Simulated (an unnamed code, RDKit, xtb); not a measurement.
# Isomers of C3H6BF3Si, a sample narrowed down, part 2 of 3

Which of a sample of isomers of C3H6BF3Si is the most stable in the gas at 298.15 K, and what are its properties? The sample is small against all isomers, and the most stable one of this formula need not be in it.

xtb, the unnamed code and PySCF; isolated molecules. Earlier steps stand in the parts before.

**5. Relaxing the best candidates**

4 candidates are relaxed at B3LYP-D3(BJ)/def2-SVP (chosen among the lowest in one piece, one conformer a pattern). The first, c996c:

input.yaml reads:

```yaml
basis:
  gaussian:
    orbitals: def2-SVP
crystal:
  periodic: [false, false, false]
  atoms:
    - {symbol: C, position_ang: [-0.038539, 0.129649, 0.175290]}
    - {symbol: C, position_ang: [0.709130, 1.435653, 0.548527]}
    - {symbol: C, position_ang: [0.278859, 1.603458, 2.027174]}
    - {symbol: B, position_ang: [0.798076, -1.092702, -0.273907]}
    - {symbol: F, position_ang: [0.249211, -2.172796, -0.811522]}
    - {symbol: F, position_ang: [2.106618, -1.189391, -0.108521]}
    - {symbol: F, position_ang: [-0.091712, -1.208911, 2.859735]}
    - {symbol: Si, position_ang: [-0.719997, -0.014161, 1.975111]}
    - {symbol: H, position_ang: [-0.859005, 0.310557, -0.517768]}
    - {symbol: H, position_ang: [1.786565, 1.319341, 0.451780]}
    - {symbol: H, position_ang: [0.397252, 2.271927, -0.073385]}
    - {symbol: H, position_ang: [1.121710, 1.608078, 2.715680]}
    - {symbol: H, position_ang: [-0.282122, 2.518103, 2.202480]}
    - {symbol: H, position_ang: [-2.146957, -0.145823, 2.191511]}
hamiltonian:
  xc: {name: B3LYP}
  dispersion: d3bj
scf:
  lower_state_search: "off"
relax:
  f_tol: 0.006
```

The run is started by

```sh
$ dft run input.yaml --threads 4 --pin off --max-ram 7830MiB --events-out events.jsonl --progress --plain --runs-dir runs
```

Output:

```text
Warning: RAYON_NUM_THREADS=4 ignored (pool sized by the plan → 4); use --threads N
The last accepted step is kept in runs//last_step.txt (removed where the run ends without a failure and the disk answers)
Functional definition: B3LYP
  name "B3LYP"
  parameter a0 = 0.2
  parameter ax = 0.72
  parameter ac = 0.81
  exchange = (1 - a0 - ax)*slater_x + ax*b88_x + a0*exact_x
  correlation = (1 - ac)*vwn_rpa_c + ac*lyp_c
these checks for a lower state are left out or cut short: stability, starts, cluster_reference, orbital_swaps, neighbouring_geometries, increment
1575 factors; integrals over basis functions are off by at most 5.4e-4 eV
mean field evaluation 1: about -19896.1179 eV, gradient 7.1e1 eV
mean field evaluation 2: about -19886.6940 eV, gradient 9.5e1 eV
mean field evaluation 4: about -19907.1083 eV, gradient 3.0e0 eV
mean field evaluation 8: about -19907.1685 eV, gradient 1.3e-1 eV
mean field evaluation 16: about -19907.1685 eV, gradient 2.5e-5 eV
mean field -19907.16854711 eV, -731.5749505429 hartree, gradient 5.3e-6 eV, S^2 0.000000; 0 other end points of the search recorded, 0 dependent functions left out
the calculation of the forces begins
reference -19907.16881422 eV, -731.5749603590 hartree; 35, 35 occupied and 111, 111 virtual orbitals, 1575 factors
relax step   1: F+E_penalty+E_count = -19907.76857229 eV  Δ(F+E_penalty+E_count) = +0.000e0 eV  max|allowed force component| = 9.796e-1 eV/Å  Δτ_max = 0.0000 Å  (16 SCF iters, accepted)
these checks for a lower state are left out or cut short: stability, starts, cluster_reference, orbital_swaps, neighbouring_geometries, increment
1575 factors; integrals over basis functions are off by at most 5.9e-4 eV
mean field -19907.28143409 eV, -731.5790990626 hartree, gradient 2.5e-6 eV, S^2 0.000000; 0 other end points of the search recorded, 0 dependent functions left out
the calculation of the forces begins
reference -19907.28170391 eV, -731.5791089785 hartree; 35, 35 occupied and 111, 111 virtual orbitals, 1575 factors
relax step   2: F+E_penalty+E_count = -19907.88066362 eV  Δ(F+E_penalty+E_count) = -1.121e-1 eV  max|allowed force component| = 4.630e-1 eV/Å  Δτ_max = 0.0758 Å  (19 SCF iters, accepted)
these checks for a lower state are left out or cut short: stability, starts, cluster_reference, orbital_swaps, neighbouring_geometries, increment
1575 factors; integrals over basis functions are off by at most 6.2e-4 eV
mean field evaluation 32: about -19907.2986 eV, gradient 2.0e-6 eV
mean field -19907.29863157 eV, -731.5797310587 hartree, gradient 1.9e-6 eV, S^2 0.000000; 0 other end points of the search recorded, 0 dependent functions left out
the calculation of the forces begins
reference -19907.29890103 eV, -731.5797409610 hartree; 35, 35 occupied and 111, 111 virtual orbitals, 1575 factors
relax step   3: F+E_penalty+E_count = -19907.89938981 eV  Δ(F+E_penalty+E_count) = -1.873e-2 eV  max|allowed force component| = 2.363e-1 eV/Å  Δτ_max = 0.0396 Å  (21 SCF iters, accepted)
[... from here on, the SCF cycles and remarks between the steps are left out ...]
relax step   4: F+E_penalty+E_count = -19907.89839833 eV  Δ(F+E_penalty+E_count) = +9.915e-4 eV  max|allowed force component| = 3.663e-1 eV/Å  Δτ_max = 0.0300 Å  (20 SCF iters, rejected (line search))
relax step   5: F+E_penalty+E_count = -19907.90330588 eV  Δ(F+E_penalty+E_count) = -3.916e-3 eV  max|allowed force component| = 7.548e-2 eV/Å  Δτ_max = 0.0147 Å  (20 SCF iters, accepted)
relax step   6: F+E_penalty+E_count = -19907.90468115 eV  Δ(F+E_penalty+E_count) = -1.375e-3 eV  max|allowed force component| = 3.795e-2 eV/Å  Δτ_max = 0.0543 Å  (20 SCF iters, accepted)
relax step   7: F+E_penalty+E_count = -19907.90521881 eV  Δ(F+E_penalty+E_count) = -5.377e-4 eV  max|allowed force component| = 3.532e-2 eV/Å  Δτ_max = 0.0190 Å  (20 SCF iters, accepted)
relax step   8: F+E_penalty+E_count = -19907.90550450 eV  Δ(F+E_penalty+E_count) = -2.857e-4 eV  max|allowed force component| = 3.316e-2 eV/Å  Δτ_max = 0.0168 Å  (20 SCF iters, accepted)
relax step   9: F+E_penalty+E_count = -19907.90607164 eV  Δ(F+E_penalty+E_count) = -5.671e-4 eV  max|allowed force component| = 5.287e-2 eV/Å  Δτ_max = 0.0364 Å  (20 SCF iters, accepted)
relax step  10: F+E_penalty+E_count = -19907.90678270 eV  Δ(F+E_penalty+E_count) = -7.111e-4 eV  max|allowed force component| = 1.213e-1 eV/Å  Δτ_max = 0.0600 Å  (19 SCF iters, accepted)
relax step  11: F+E_penalty+E_count = -19907.90090395 eV  Δ(F+E_penalty+E_count) = +5.879e-3 eV  max|allowed force component| = 2.927e-1 eV/Å  Δτ_max = 0.1176 Å  (18 SCF iters, rejected (line search))
relax step  12: F+E_penalty+E_count = -19907.90839842 eV  Δ(F+E_penalty+E_count) = -1.616e-3 eV  max|allowed force component| = 1.451e-1 eV/Å  Δτ_max = 0.0584 Å  (19 SCF iters, accepted)
relax step  13: F+E_penalty+E_count = -19907.90991799 eV  Δ(F+E_penalty+E_count) = -1.520e-3 eV  max|allowed force component| = 1.520e-1 eV/Å  Δτ_max = 0.0742 Å  (19 SCF iters, accepted)
relax step  14: F+E_penalty+E_count = -19907.91175299 eV  Δ(F+E_penalty+E_count) = -1.835e-3 eV  max|allowed force component| = 1.428e-1 eV/Å  Δτ_max = 0.0297 Å  (20 SCF iters, accepted)
relax step  15: F+E_penalty+E_count = -19907.91559471 eV  Δ(F+E_penalty+E_count) = -3.842e-3 eV  max|allowed force component| = 2.437e-1 eV/Å  Δτ_max = 0.1743 Å  (19 SCF iters, accepted)
relax step  16: F+E_penalty+E_count = -19907.90933687 eV  Δ(F+E_penalty+E_count) = +6.258e-3 eV  max|allowed force component| = 4.950e-1 eV/Å  Δτ_max = 0.0633 Å  (19 SCF iters, rejected (line search))
relax step  17: F+E_penalty+E_count = -19907.92050530 eV  Δ(F+E_penalty+E_count) = -4.911e-3 eV  max|allowed force component| = 1.658e-1 eV/Å  Δτ_max = 0.0317 Å  (20 SCF iters, accepted)
relax step  18: F+E_penalty+E_count = -19907.92565508 eV  Δ(F+E_penalty+E_count) = -5.150e-3 eV  max|allowed force component| = 1.159e-1 eV/Å  Δτ_max = 0.0885 Å  (18 SCF iters, accepted)
relax step  19: F+E_penalty+E_count = -19907.92814615 eV  Δ(F+E_penalty+E_count) = -2.491e-3 eV  max|allowed force component| = 1.255e-1 eV/Å  Δτ_max = 0.0526 Å  (19 SCF iters, accepted)
relax step  20: F+E_penalty+E_count = -19907.93089980 eV  Δ(F+E_penalty+E_count) = -2.754e-3 eV  max|allowed force component| = 1.263e-1 eV/Å  Δτ_max = 0.0723 Å  (19 SCF iters, accepted)
relax step  21: F+E_penalty+E_count = -19907.93194714 eV  Δ(F+E_penalty+E_count) = -1.047e-3 eV  max|allowed force component| = 1.077e-1 eV/Å  Δτ_max = 0.0286 Å  (20 SCF iters, accepted)
relax step  22: F+E_penalty+E_count = -19907.93216185 eV  Δ(F+E_penalty+E_count) = -2.147e-4 eV  max|allowed force component| = 6.829e-2 eV/Å  Δτ_max = 0.0207 Å  (20 SCF iters, accepted)
relax step  23: F+E_penalty+E_count = -19907.93236070 eV  Δ(F+E_penalty+E_count) = -1.988e-4 eV  max|allowed force component| = 5.316e-2 eV/Å  Δτ_max = 0.0175 Å  (20 SCF iters, accepted)
relax step  24: F+E_penalty+E_count = -19907.93256864 eV  Δ(F+E_penalty+E_count) = -2.079e-4 eV  max|allowed force component| = 2.334e-2 eV/Å  Δτ_max = 0.0188 Å  (20 SCF iters, accepted)
relax step  25: F+E_penalty+E_count = -19907.93261511 eV  Δ(F+E_penalty+E_count) = -4.646e-5 eV  max|allowed force component| = 1.322e-2 eV/Å  Δτ_max = 0.0038 Å  (13 SCF iters, accepted)
relax step  26: F+E_penalty+E_count = -19907.93261802 eV  Δ(F+E_penalty+E_count) = -2.917e-6 eV  max|allowed force component| = 1.052e-2 eV/Å  Δτ_max = 0.0021 Å  (12 SCF iters, accepted)
relax step  27: F+E_penalty+E_count = -19907.93261395 eV  Δ(F+E_penalty+E_count) = +4.077e-6 eV  max|allowed force component| = 8.162e-3 eV/Å  Δτ_max = 0.0015 Å  (13 SCF iters, rejected (line search))
these checks for a lower state are left out or cut short: stability, starts, cluster_reference, orbital_swaps, neighbouring_geometries, increment
1575 factors; integrals over basis functions are off by at most 6.0e-4 eV
mean field -19907.31787373 eV, -731.5804381948 hartree, gradient 1.7e-6 eV, S^2 0.000000; 0 other end points of the search recorded, 0 dependent functions left out
the calculation of the forces begins
reference -19907.31813761 eV, -731.5804478922 hartree; 35, 35 occupied and 111, 111 virtual orbitals, 1575 factors
relax step  28: F+E_penalty+E_count = -19907.93262063 eV  Δ(F+E_penalty+E_count) = -2.610e-6 eV  max|allowed force component| = 1.606e-3 eV/Å  Δτ_max = 0.0007 Å  (13 SCF iters, accepted)
Total energy: -19907.93288451 eV, -731.6030394244 hartree
Atom 0 at    -0.097140     0.071779     0.106852 Å, force    -0.000288    -0.000668     0.000254 eV/Å
Atom 1 at     0.488415     1.485312     0.473292 Å, force     0.000008    -0.000184    -0.000958 eV/Å
Atom 2 at     0.487073     1.444436     2.038866 Å, force    -0.000135     0.000283     0.000927 eV/Å
Atom 3 at     0.941063    -1.059248    -0.075834 Å, force     0.001606     0.000433     0.000530 eV/Å
Atom 4 at     0.653056    -2.192410    -0.702442 Å, force    -0.000316    -0.000384    -0.000283 eV/Å
Atom 5 at     2.170831    -0.959453     0.421791 Å, force    -0.000864    -0.000033    -0.000687 eV/Å
Atom 6 at    -0.503160    -1.305692     2.739910 Å, force    -0.000248     0.000488    -0.000517 eV/Å
Atom 7 at    -0.766117     0.061048     1.886729 Å, force     0.000178    -0.000388     0.000504 eV/Å
Atom 8 at    -0.857909     0.045392    -0.686916 Å, force     0.000067     0.000081     0.000187 eV/Å
Atom 9 at     1.484222     1.672305     0.043046 Å, force     0.000122     0.000066     0.000090 eV/Å
Atom 10 at    -0.182889     2.276873     0.107553 Å, force    -0.000149     0.000080    -0.000008 eV/Å
Atom 11 at     1.445631     1.058274     2.420204 Å, force     0.000004     0.000090     0.000058 eV/Å
Atom 12 at     0.254563     2.387087     2.552887 Å, force     0.000112    -0.000016     0.000083 eV/Å
Atom 13 at    -2.208551     0.387280     2.036247 Å, force    -0.000096     0.000153    -0.000181 eV/Å
Dipole moment:    -0.219098     0.568614    -0.066377 e Å
Checks for a lower state left out: stability, starts, cluster_reference, orbital_swaps, neighbouring_geometries, increment
```

Wall time 60 s (4 threads of Arm Neoverse V2, shared host); peak memory 0.39 GiB.

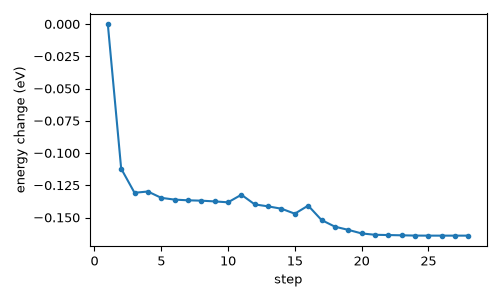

Energy along the run, all evaluated steps.

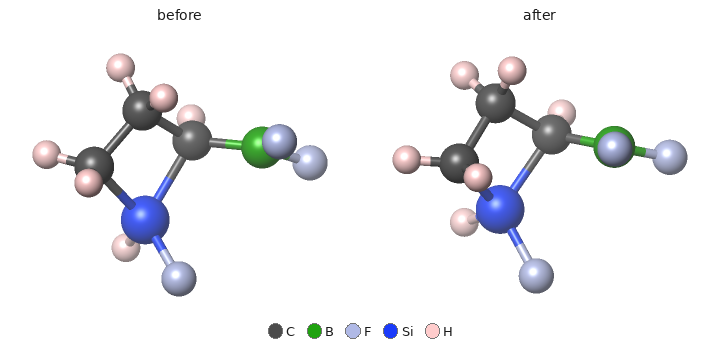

Before and after, at one scale.

After the run. Bond lengths: C1–C2 1.573 Å, C2–C3 1.566 Å, C1–B4 1.546 Å, B4–F5 1.327 Å, B4–F6 1.330 Å, C1–Si8 1.901 Å, C3–Si8 1.873 Å, F7–Si8 1.632 Å, C1–H9 1.100 Å, C2–H10 1.101 Å, C2–H11 1.100 Å, C3–H12 1.102 Å, C3–H13 1.099 Å, Si8–H14 1.486 Å. Some angles: C1–C2–C3 102.1°, C2–C1–B4 115.8°, C2–C1–Si8 85.3°, B4–C1–Si8 110.0°, C2–C3–Si8 86.5°, C1–B4–F5 122.3°, C1–B4–F6 121.4°, F5–B4–F6 116.2°, C1–Si8–C3 80.6°, C1–Si8–F7 115.9°.

**6. Ranking at B3LYP-D3(BJ)/def2-SVP**

| label | spin | r2SCAN-D4/def2-SVP (kcal/mol) | B3LYP-D3(BJ)/def2-SVP, relaxed (kcal/mol) | time |
| --- | --- | --- | --- | --- |
| c996c | singlet | 0.0 | 0.0 | 60 s |
| c352b | singlet | 0.1 | 0.7 | 36 s |
| c274a | singlet | 8.2 | 6.7 | 21 s |
| c673d | singlet | 12.6 | 9.1 | 97 s |

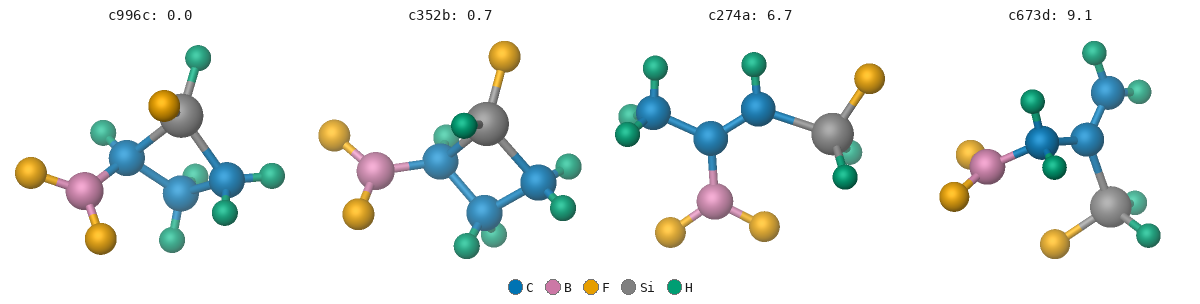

The relaxed structures, with energies at B3LYP-D3(BJ)/def2-SVP in kcal/mol.

(Continued in part 3 of 3.)
